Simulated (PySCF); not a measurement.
C2H11NSi2 (SMILES C[SiH](C)[SiH2]N)

```xyz
16

C    -1.6680   -1.1882   -0.3928
Si   -0.6794    0.0956    0.6112
C    -0.9337    1.7826   -0.2476
Si    1.5500   -0.4797    0.8326
N     2.2505   -0.4781   -0.7482
H    -1.2773   -1.2810   -1.4025
H    -2.7178   -0.9186   -0.4710
H    -1.6151   -2.1704    0.0677
H    -1.3304    0.2006    1.9353
H    -0.4265    2.5805    0.2873
H    -0.5496    1.7736   -1.2645
H    -1.9865    2.0461   -0.3023
H     2.2706    0.3924    1.7866
H     1.7978   -1.8510    1.2934
H     3.1913   -0.8207   -0.8606
H     2.1166    0.3252   -1.3407
```

Geometry: GFN2-xTB.

Theory: PBE0/pcSseg-1, SCF density, gas phase, non-relativistic (PySCF 2.14.0).

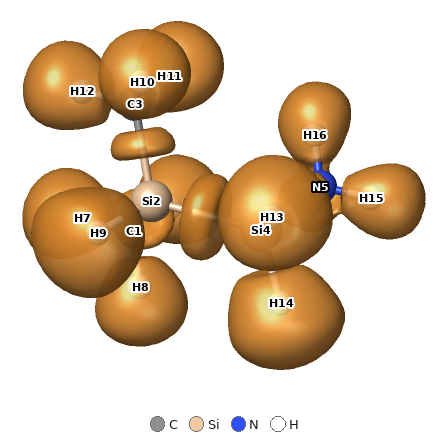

Figure 1. Isosurface of the ELF at 0.8 (orange), seen at a tilt. Only the valence region is drawn (cores and ρ < 0.01 e/Å³ removed).

Where are the electrons localised?

Answer. The ELF exceeds this value in two regions between bonded C–Si atoms (shared pairs), one region between bonded Si–Si atoms (shared pairs), nine regions around hydrogen nuclei and one joined region spread over several atoms (H, N), in which their bonds and any lone pairs are merged. Along the contacts the grid gives the following. Si–N (1.73 Å): the ELF peaks at about 0.90 between the atoms: a polar covalent bond. C–Si (1.91 Å): the ELF peaks at about 0.95 between the atoms: a covalent bond.

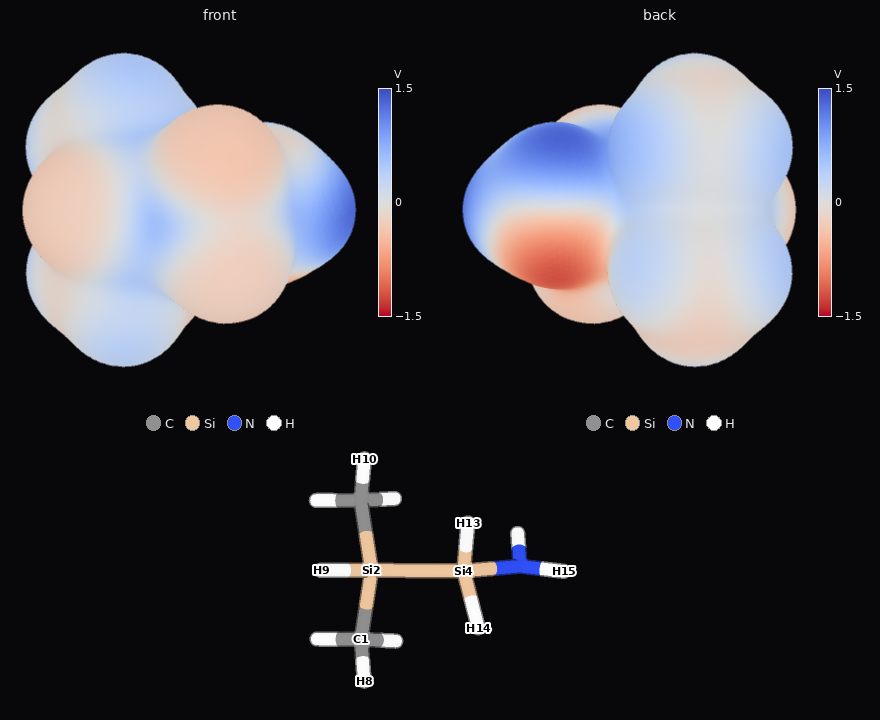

Figure 2. The electrostatic potential painted on the density surface at 0.001 e/bohr³, seen from the front and from behind; the colour scale runs from red (negative) to blue (positive). The bare structure is drawn below in the same view.

Describe the electrostatic potential map.

Answer. The most negative region (about −1.2 V, or −28 kcal/mol for a unit charge) lies over N5, the most positive (about +1.3 V, or +30 kcal/mol for a unit charge) over H15 and H16. N5 is a likely acceptor of a hydrogen bond.

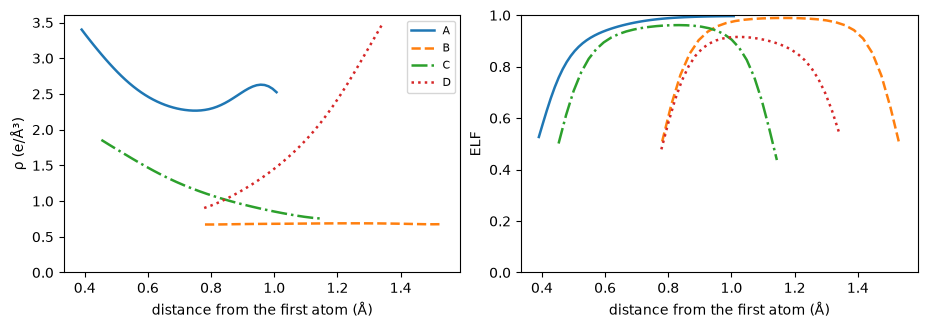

Figure 3. Total electron density and electron localisation function along straight lines between neighbouring atoms. The curves leave out the atomic cores.

Which curve belongs to which contact (C–Si, N–H, Si–N and Si–Si)? The first atom named is at distance zero.

Answer. Curve A: N–H (1.01 Å): ρ is about 2.8 e/Å³ halfway; the ELF climbs to about 1 towards the hydrogen, as it does in any bond to H (an ordinary covalent bond to hydrogen). Curve B: Si–Si (2.31 Å): ρ is about 0.69 e/Å³ halfway; the ELF peaks at about 1 between the atoms (localised, covalent bonding). Curve C: C–Si (1.91 Å): the density is about 0.9 e/Å³ at the midpoint; the ELF peaks at about 0.95 between the atoms (a covalent bond). Curve D: Si–N (1.73 Å): ρ at the midpoint is about 1.1 e/Å³; the ELF peaks at about 0.90 between the atoms (a shared but strongly polarised pair).

Time and hardware: the PBE0/pcSseg-1 NMR shielding run behind this (16 atoms in its input) took 34 s of wall time on one thread of Intel Xeon at 2.7 GHz, with a peak memory of 0.73 GiB. The host was shared with other jobs.
